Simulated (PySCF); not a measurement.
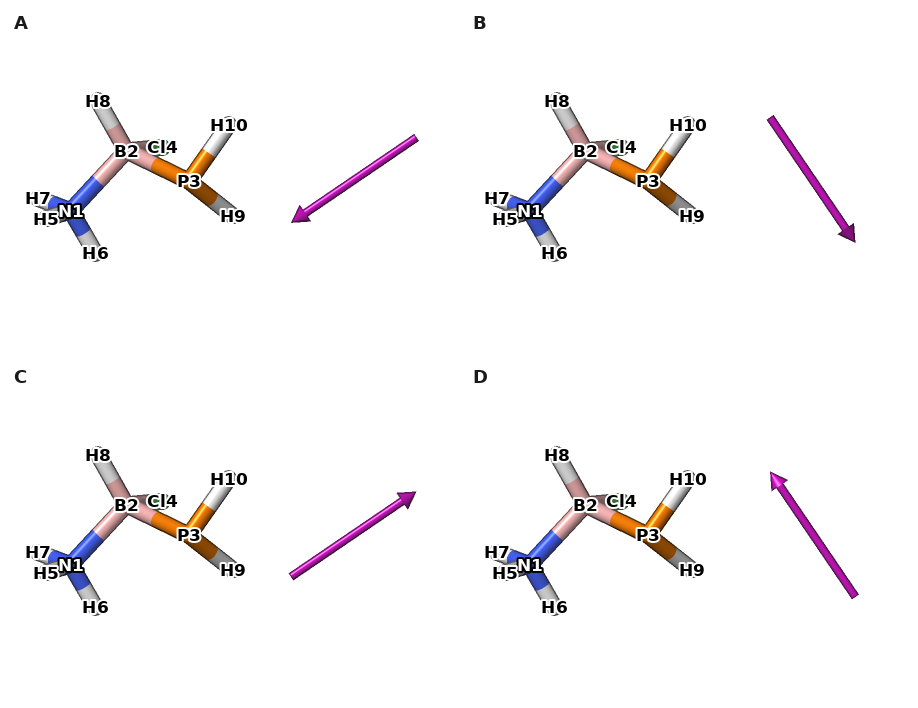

The same molecule four times, each with an arrow. The geometry was computed by an optimisation with GFN2-xTB. No frequency run is at hand to confirm it as a minimum. Properties computed with B3LYP/pcJ-1, gas phase (PySCF 2.14.0).

Which arrow points along the dipole moment, from the negative to the positive end?

Answer. A. The dipole moment is 5.53 D; it points from the side of H10 to the side of H5, H7 (the outermost atoms at the two ends).

The geometry is semi-empirical. Around B, P such bond lengths and angles can be off by a tenth of an ångström or more and by several degrees, and values that hang on the shape move with them.

Time and hardware: the B3LYP/pcJ-1 indirect spin-spin coupling run behind this (10 atoms in its input) needed 42 s (wall time) on one thread (processor not recorded).
